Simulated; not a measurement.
**Si3Ge3N8: the cell at several levels of theory**

How does the equilibrium cell of Si3Ge3N8, beta-nitride host depend on the functional? It is relaxed with PBE and r2SCAN. This is a trial cell built on a prototype, not taken from a measured structure, and it needn't be the compound's ground state.

The runs shown are made with an electronic-structure code. PAW datasets, plane waves, zero pressure. Spin-unpolarised throughout. Whether this structure exists isn't addressed.

## Step 1: The structure to begin with

This is the cell as the run starts from it, not yet at rest; its lengths are not the crystal's.

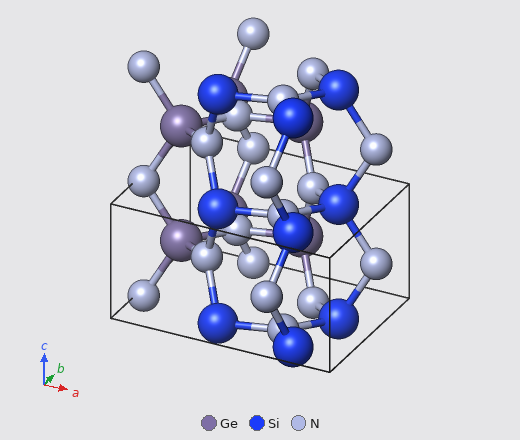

The structure, slightly off an axis: germanium purple, silicon blue, nitrogen light blue. 1×1×2 cells are drawn.

The structure in full:

```xyz
14
Lattice="7.6979 0.0000 0.0000 -3.8489 6.6666 0.0000 0.0000 0.0000 2.9409" Properties=species:S:1:pos:R:3 pbc="T T T"
Ge   -1.3963    5.4995    1.4704
Si    2.2370    1.5405    0.0000
Si    4.0646    3.9590    0.0000
Ge   -0.2157    2.7075    1.4704
Ge    1.6120    5.1260    1.4704
Si    5.2453    1.1670    0.0000
N     0.0000    4.4444    1.4704
N     3.8489    2.2222    0.0000
N     4.8825    4.4656    1.4704
N    -1.4261    6.4612    0.0000
N     2.4597    4.6710    0.0000
N     1.3893    1.9956    1.4704
N    -1.0336    2.2009    0.0000
N     5.2750    0.2054    1.4704
```

## Step 2: Relaxing with PBE

Contents of input.yaml:

```yaml
crystal:
  lattice:
    - [7.69787294, 0.0, 0.0]
    - [-3.84893647, 6.66655352, 0.0]
    - [0.0, 0.0, 2.9408538]
  atoms:
    - { symbol: Ge, position: [0.23108243, 0.82494615, 0.5] }
    - { symbol: Si, position: [0.40613628, 0.23108243, 0.0] }
    - { symbol: Si, position: [0.82494615, 0.59386372, 0.0] }
    - { symbol: Ge, position: [0.17505385, 0.40613628, 0.5] }
    - { symbol: Ge, position: [0.59386372, 0.76891757, 0.5] }
    - { symbol: Si, position: [0.76891757, 0.17505385, 0.0] }
    - { symbol: "N", position: [0.33333333, 0.66666667, 0.5] }
    - { symbol: "N", position: [0.66666667, 0.33333333, 0.0] }
    - { symbol: "N", position: [0.96919449, 0.6698534, 0.5] }
    - { symbol: "N", position: [0.29934109, 0.96919449, 0.0] }
    - { symbol: "N", position: [0.6698534, 0.70065891, 0.0] }
    - { symbol: "N", position: [0.3301466, 0.29934109, 0.5] }
    - { symbol: "N", position: [0.03080551, 0.3301466, 0.0] }
    - { symbol: "N", position: [0.70065891, 0.03080551, 0.5] }
kpoints:
  mp_grid: { grid: [6, 6, 8] }
hamiltonian:
  xc: pbe
scf:
  occupations: { method: fermi_dirac, width: 0.02 }
relax:
  f_tol: 0.005
  cell: {}
output:
  write_density: true
  write_potential: true
  elf: true
  volumetric_format: npy
```

What it wrote:

```text
Engine: dft, x86_64-unknown-linux-gnu
Pseudopotentials: kind: paw
Pseudopotential: Ge, paw, valence charge 14, recommended cutoff 420 eV (normal), Ge.paw
Pseudopotential: Si, paw, valence charge 4, recommended cutoff 420 eV (normal), Si.paw
Pseudopotential: N, paw, valence charge 5, recommended cutoff 420 eV (normal), N.paw
Functional definition: PBE
  parameter kappa = 0.804
  parameter beta = 0.06672455060314922
  exchange = pbe_x(kappa = kappa, mu = beta*pi^2/3)
  correlation = pbe_c(beta = beta)
Crystal: 14 atoms, lattice volume = 150.920 Å³
Basis set: ecut = 420 eV, 2943 PW (Γ), exchange–correlation on 108×108×40 points (8 copies of the dense FFT grid, shifted against one another)
Bands: 61, of which v1, the nominal top of the filled ones, is band 47 counted from 1 (46 counted from 0)
Symmetry: 6 space group operations
Space group: P-6 (ITA 174), of the structure as read, at distance tolerance 5.3e-5 Å
k-points: 40 of 288 (time reversal used)
Non-local potential: Ge, projectors of the file, l = 0: 2, l = 1: 2, l = 2: 3, l = 3: 1
Non-local potential: Si, projectors of the file, l = 0: 2, l = 1: 2, l = 2: 2
Non-local potential: N, projectors of the file, l = 0: 2, l = 1: 2, l = 2: 1
PAW form: soft (Blöchl's): semilocal exchange-correlation on the pseudo side does not see the compensation charge
PAW one-centre angular grid: Ge, 590 points (default); XC on 64 Gauss nodes
PAW one-centre angular grid: Si, 110 points (default); XC on 64 Gauss nodes
PAW one-centre angular grid: N, 110 points (default); XC on 64 Gauss nodes
Initial density: superposition of atomic densities (neutral atoms: chi_scale 0, normalization atom), corrected by the library's trained network
Initial wavefunctions: pseudopotential atomic-orbital guess
Functional: x = pbe(κ = 0.804, μ = 0.2195149727645171), c = pbe(β = 0.06672455060314922)
SCF iter   1: F=—  HF=-17870.256944 eV  |F-HF|=—  |Δ(HF+E_count)|=         —  Δρ=2.28e-3  dr2=1.33e-2  ethr=1.77e-3  ⟨swp⟩=6.9  Hψ=10704  notcnv=0  defer=10
preconditioner: auto → Resta (q_TF=auto, 2.521 Å⁻¹)  ε∞=3.2  [insulator: Δε(μ)=4.073 eV  Ē_g=19.608 eV  σ=0.020 eV  W_gap=1.00  n_scr=44 (ndim 8)  ℏωp=29.3 eV  f_vac=0.050  D(μ)=0.00/eV (n_scr^D=0)  ε∞_Penn≈3.2]
SCF iter   2: F=—  HF=-17870.256591 eV  |F-HF|=—  |Δ(HF+E_count)|=   3.53e-4  Δρ=1.17e-3  dr2=1.97e-3  ethr=1.41e-5  ⟨swp⟩=2.1  Hψ=4368  notcnv=0  defer=340
SCF iter   3: F=—  HF=-17870.256914 eV  |F-HF|=—  |Δ(HF+E_count)|=   3.23e-4  Δρ=4.79e-4  dr2=4.84e-4  ethr=2.10e-6  ⟨swp⟩=2.2  Hψ=3233  notcnv=0  defer=340
SCF iter   4: F=—  HF=-17870.257015 eV  |F-HF|=—  |Δ(HF+E_count)|=   1.01e-4  Δρ=1.25e-4  dr2=3.20e-5  ethr=5.15e-7  ⟨swp⟩=2.0  Hψ=3170  notcnv=0  defer=340
SCF iter   5: F=—  HF=-17870.257079 eV  |F-HF|=—  |Δ(HF+E_count)|=   6.38e-5  Δρ=6.00e-5  dr2=6.39e-6  ethr=3.40e-8  ⟨swp⟩=2.0  Hψ=3225  notcnv=0  defer=340
SCF iter   6: F=—  HF=-17870.257084 eV  |F-HF|=—  |Δ(HF+E_count)|=   4.89e-6  Δρ=2.25e-5  dr2=9.55e-7  ethr=6.80e-9  ⟨swp⟩=2.0  Hψ=3367  notcnv=0  defer=340
SCF iter   7: F=—  HF=-17870.257085 eV  |F-HF|=—  |Δ(HF+E_count)|=   9.70e-7  Δρ=9.07e-6  dr2=1.47e-7  ethr=1.02e-9  ⟨swp⟩=2.0  Hψ=3323  notcnv=0  defer=340
SCF iter   8: F=-17870.257085 eV  HF=-17870.257085 eV  |F-HF|=1.15e-8  |Δ(HF+E_count)|=   2.59e-7  Δρ=3.93e-6  dr2=2.32e-8  ethr=1.06e-10  ⟨swp⟩=9.5  Hψ=15429  notcnv=0
SCF 1 converged in 8 iterations: F = -17870.257085 eV  dr2 = 2.32e-8
relax step   1: F+E_penalty+E_count = -17870.25708506 eV  Δ(F+E_penalty+E_count) = +0.000e0 eV  max|allowed force component| = 3.214e0 eV/Å  Δτ_max = 0.0000 Å  P = +20.664 GPa  Ω = 150.920 Å³  (8 SCF iters, dr2 threshold 1.00e-7 eV, accepted)
[... from here on, the SCF cycles and remarks between the steps are left out ...]
relax step   2: F+E_penalty+E_count = -17871.43476750 eV  Δ(F+E_penalty+E_count) = -1.178e0 eV  max|allowed force component| = 1.372e0 eV/Å  Δτ_max = 0.0463 Å  P = +7.537 GPa  Ω = 157.655 Å³  energy of the carried Pulay correction = -1.949e-2 eV  (8 SCF iters, dr2 threshold 1.40e-6 eV, accepted)
relax step   3: F+E_penalty+E_count = -17871.69082457 eV  Δ(F+E_penalty+E_count) = -2.561e-1 eV  max|allowed force component| = 2.952e-1 eV/Å  Δτ_max = 0.0421 Å  P = +0.902 GPa  Ω = 161.855 Å³  energy of the carried Pulay correction = -3.122e-2 eV  (8 SCF iters, dr2 threshold 1.40e-6 eV, accepted)
relax step   4: F+E_penalty+E_count = -17871.70293532 eV  Δ(F+E_penalty+E_count) = -1.211e-2 eV  max|allowed force component| = 1.889e-1 eV/Å  Δτ_max = 0.0375 Å  P = +1.112 GPa  Ω = 161.606 Å³  energy of the carried Pulay correction = -3.054e-2 eV  (6 SCF iters, dr2 threshold 1.40e-6 eV, accepted)
relax step   5: F+E_penalty+E_count = -17871.70792203 eV  Δ(F+E_penalty+E_count) = -4.987e-3 eV  max|allowed force component| = 6.864e-2 eV/Å  Δτ_max = 0.0207 Å  P = -0.037 GPa  Ω = 162.347 Å³  energy of the carried Pulay correction = -3.258e-2 eV  (6 SCF iters, dr2 threshold 1.40e-6 eV, accepted)
relax step   6: F+E_penalty+E_count = -17871.70831273 eV  Δ(F+E_penalty+E_count) = -3.907e-4 eV  max|allowed force component| = 7.512e-3 eV/Å  Δτ_max = 0.0040 Å  P = -0.024 GPa  Ω = 162.346 Å³  energy of the carried Pulay correction = -3.258e-2 eV  (5 SCF iters, dr2 threshold 2.95e-7 eV, accepted)
relax step   7: F+E_penalty+E_count = -17871.70837746 eV  Δ(F+E_penalty+E_count) = -6.473e-5 eV  max|allowed force component| = 2.317e-3 eV/Å  Δτ_max = 0.0003 Å  P = +0.002 GPa  Ω = 162.326 Å³  energy of the carried Pulay correction = -3.252e-2 eV  (5 SCF iters, dr2 threshold 3.53e-9 eV, accepted)
relax step   8: F+E_penalty+E_count = -17871.75565389 eV  Δ(F+E_penalty+E_count) = -4.728e-2 eV  max|allowed force component| = 2.439e-3 eV/Å  Δτ_max = 0.0000 Å  P = +0.445 GPa  Ω = 162.326 Å³  stress off target by 4.46e-1 GPa  SCF on the basis re-selected at this cell (its energy is not comparable with the rows above)  (9 SCF iters)
relax step   9: F+E_penalty+E_count = -17871.75521719 eV  Δ(F+E_penalty+E_count) = +4.367e-4 eV  max|allowed force component| = 5.152e-3 eV/Å  Δτ_max = 0.0015 Å  P = +0.041 GPa  Ω = 162.651 Å³  energy of the carried Pulay correction = -9.213e-4 eV  (4 SCF iters, dr2 threshold 4.96e-7 eV, accepted)
relax step  10: F+E_penalty+E_count = -17871.75513591 eV  Δ(F+E_penalty+E_count) = +8.128e-5 eV  max|allowed force component| = 1.155e-3 eV/Å  Δτ_max = 0.0004 Å  P = -0.001 GPa  Ω = 162.683 Å³  energy of the carried Pulay correction = -1.011e-3 eV  (6 SCF iters, dr2 threshold 1.66e-9 eV, accepted)
relax step  11: F+E_penalty+E_count = -17871.75613827 eV  Δ(F+E_penalty+E_count) = -1.002e-3 eV  max|allowed force component| = 1.214e-3 eV/Å  Δτ_max = 0.0000 Å  P = +0.003 GPa  Ω = 162.683 Å³  stress off target by 4.97e-3 GPa  SCF on the basis re-selected at this cell (its energy is not comparable with the rows above)  (6 SCF iters)
basis re-selected at this cell: Δ(F+E_penalty+E_count) = -1.002e-3 eV, ΔP = +0.004 GPa vs the last step (what re-selecting the basis moved, of the pressure what is left beyond the Pulay correction that the steps carried, after the strain that the cell walked since its last selection, with what the two solves' SCF thresholds leave and, on support functions, any second-order correction that the steps lacked; it is no measure of the basis error at this ecutwfc). This SCF's stress stands 4.97e-3 GPa from its target on what of the cell is left free (relax.cell.stress_tol is 5.00e-2 GPa) and its largest allowed force component is 1.21e-3 eV/Å (relax.f_tol is 5.00e-3 eV/Å): within both
SCF converged after 6 iterations
Free energy (F): -17871.756138 eV
Harris-Foulkes:  -17871.756138 eV  (|F-HF|=6.91e-11)
Internal energy: -17871.756138 eV  (E = F + TS)
E sigma→0 (E₀):  -17871.756138 eV
Fermi energy:    9.901114 eV
--- Per-component energies (eV) ---
  E_band       = -397.171416
  E_kinetic    = 1532.738848
  E_local      = -10356.610486  (includes V_loc(G=0)·N_el)
  E_nonlocal   = 1707.116048
  E_hartree    = 4398.759716
  E_xc         = -877.195023
  E_vxc        = -951.808816  (∫ρ·V_xc dr)
  E_paw        = -8633.516311  (= ΣΔE_a)
  E_vpaw       = -1126.128505  (= ΣTr[D̂ρ^β])
  E_aug_tail   = 0.001446  (compensation charges beyond the density's cutoff)
  E_ewald      = -5643.050376
  E_smearing   = -0.000000  (= −TS)
  E_closure    = 0.000000  (closes the sum)
  Σ components = -17871.756138   (vs F -17871.756138, Δ=0.00e0)
--- Forces (eV/Å), atoms counted from 1 ---
  atom   1  Ge     0.00086224    -0.00006025    -0.00000000
  atom   2  Si     0.00022788     0.00097476     0.00000000
  atom   3  Si     0.00073023    -0.00068472     0.00000000
  atom   4  Ge    -0.00037894     0.00077685     0.00000000
  atom   5  Ge    -0.00048330    -0.00071660     0.00000000
  atom   6  Si    -0.00095810    -0.00029003     0.00000000
  atom   7  N      0.00000000     0.00000000     0.00000000
  atom   8  N     -0.00000000    -0.00000000     0.00000000
  atom   9  N     -0.00085227    -0.00090921     0.00000000
  atom  10  N      0.00037665    -0.00074040     0.00000000
  atom  11  N     -0.00082953     0.00004401     0.00000000
  atom  12  N      0.00121354    -0.00028348     0.00000000
  atom  13  N      0.00045288     0.00069638     0.00000000
  atom  14  N     -0.00036126     0.00119270     0.00000000
  max |Σ_I F_I| component: 1.69e-17 eV/Å
--- Stress (GPa, compression-positive) ---
        0.004965      -0.000000      -0.000000
        0.000000       0.004965       0.000000
       -0.000000       0.000000      -0.000353
  P = ⅓ Tr σ = 0.0032 GPa (0.032 kbar)
--- Band table (eV; the first three rows and the last of 40) ---
  k-point 0: bands = ["-16.2088", "-16.1861", "-16.1861", "-16.1313", "-16.0674", "-16.0664", "-16.0664", "-16.0596", "-16.0596", "-15.9878", "-15.9878", "-15.9683", "-15.9638", "-15.9591", "-15.9591", "-9.4186", "-8.0367", "-8.0367", "-7.3998", "-7.2168", "-7.2168", "-5.9089", "-5.6998", "0.1432", "0.1432", "0.4543", "1.2582", "1.2582", "3.0080", "3.0080", "3.8463", "3.9072", "4.5149", "4.5149", "4.5963", "4.5963", "5.4980", "5.4980", "5.5353", "5.8818", "7.0672", "7.0672", "7.3548", "7.3548", "7.8829", "7.9132", "8.3797", "11.3489", "12.4210", "12.4210", "12.4655", "12.8623", "12.8623", "13.8540", "14.9988", "15.2488", "15.2488", "16.5109", "17.2249", "17.2249", "17.5201"]
[... 3 lines left out ...]
--- Relaxed structure (9 steps of the walk, 9 accepted, 2 SCFs on fresh bases) ---
  F+E_penalty+E_count = -17871.75613827 eV   max|allowed force component| = 1.214e-3 eV/Å   (the final SCF, on the basis selected at the relaxed cell)
  cell:  # Å, volume = 162.6826 Å³
    - [7.890844776903486, -3.754686645130472e-18, -3.248690392537217e-33]
    - [-3.945422388451743, 6.83367203411817, 1.256573598358855e-17]
    - [-1.2411155402811613e-33, 5.543192941164625e-18, 3.016917811441845]
  atoms:
    - { symbol: Ge, position: [0.22880741315283332, 0.8300884522707924, 0.5] }
    - { symbol: Si, position: [0.4134922759143137, 0.2380779650466153, 5.868645103591536e-19] }
    - { symbol: Si, position: [0.8245856891323018, 0.5865077240856863, -6.171040401757995e-19] }
    - { symbol: Ge, position: [0.1699115477292078, 0.398718960882041, 0.5] }
    - { symbol: Ge, position: [0.601281039117959, 0.7711925868471671, 0.5] }
    - { symbol: Si, position: [0.7619220349533848, 0.17541431086769854, 3.023952981664604e-20] }
    - { symbol: N, position: [0.33333333333333337, 0.6666666666666666, 0.5] }
    - { symbol: N, position: [0.6666666666666667, 0.33333333333333337, 7.703719777548943e-34] }
    - { symbol: N, position: [0.9591930524810504, 0.6540842805680308, 0.5] }
    - { symbol: N, position: [0.2971429347133667, 0.9833322486855814, 1.1860349170295355e-18] }
    - { symbol: N, position: [0.6861893139722147, 0.7028570652866335, 1.8440609865968694e-19] }
    - { symbol: N, position: [0.3459157194319693, 0.3051087719130196, 0.5] }
    - { symbol: N, position: [0.016667751314418833, 0.31381068602778556, -1.3704410156892276e-18] }
    - { symbol: N, position: [0.6948912280869806, 0.040806947518949706, 0.5] }
```

Run time: 21 s. Hardware: 1 × NVIDIA H100 80GB HBM3 with 2 threads of AMD EPYC 7R13 (Zen 3), shared host; peak host memory 1.2 GiB.

The path of the relaxation:

| step | energy change (meV/atom) | largest force (eV/Å) | pressure (GPa) | volume (Å³/atom) |
| --- | --- | --- | --- | --- |
| 1 | 0.0 | 3.2143 | 20.66 | 10.780 |
| 2 | -84.1 | 1.3722 | 7.54 | 11.261 |
| 3 | -102.4 | 0.2952 | 0.90 | 11.561 |
| 4 | -103.3 | 0.1889 | 1.11 | 11.543 |
| 5 | -103.6 | 0.0686 | -0.04 | 11.596 |
| 6 | -103.7 | 0.0075 | -0.02 | 11.596 |
| 7 | -103.7 | 0.0023 | 0.00 | 11.595 |
| 8 | -107.0 | 0.0024 | 0.44 | 11.595 |
| 9 | -107.0 | 0.0052 | 0.04 | 11.618 |
| 10 | -107.0 | 0.0012 | 0.00 | 11.620 |
| 11 | -107.1 | 0.0012 | 0.00 | 11.620 |

Steps 8, 11 solve the same cell on a plane-wave basis chosen anew, so the energy can jump there without a move.

The table lists every geometry solved, with passes on a fresh basis, whose energies don't compare exactly with the rows above.

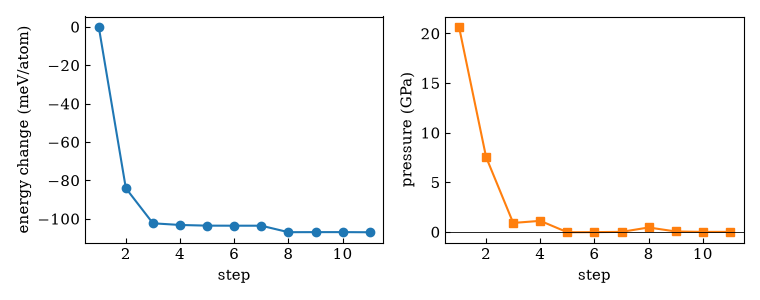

How energy and pressure fell into place.

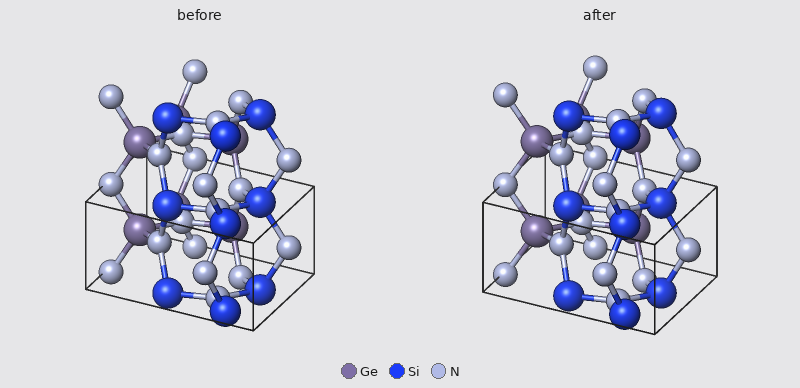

The cell before (left) and after (right), drawn at the same scale.

```
                       before   after   change
                a (Å)   7.698   7.891  +2.51 %
                c (Å)   2.941   3.017  +2.59 %
     volume (Å³/atom)  10.780  11.620  +7.79 %
shortest distance (Å)   1.750   1.743  -0.41 %
          space group     P-6     P-6     same
```

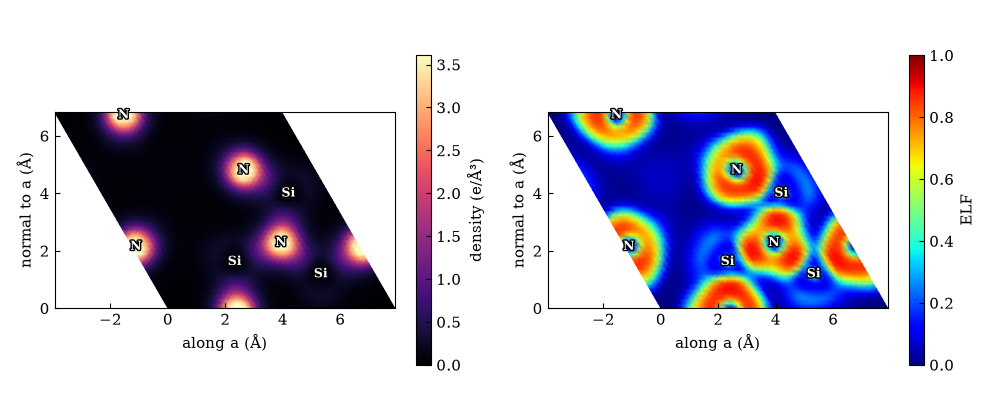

Density (left) and ELF (right) in a lattice plane of the grid's cell (edges 7.89 and 7.89 Å, at 0.000 of the third edge), which holds Si and N. Only atoms in the plane are labelled. Both are smooth fields of the valence electrons: close to the nuclei they are not physical.

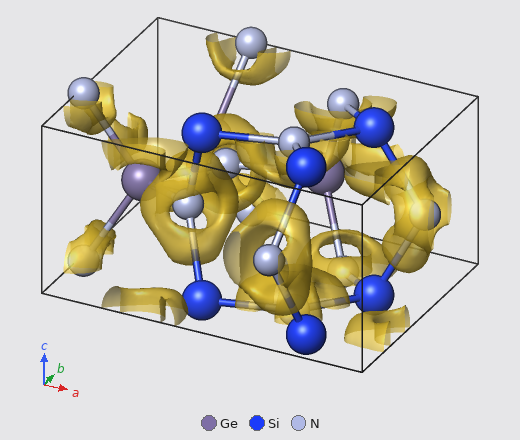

Surface of ELF = 0.81, drawn in one cell.

Outside the cores ELF peaks at 0.90 on the N–Si line, 0.8 Å from N; 0.87 beside N, off the lines to its neighbours, 0.7 Å from N; 0.84 on the N–Ge line, 0.7 Å from N.

(Continued in part 2 of 2.)
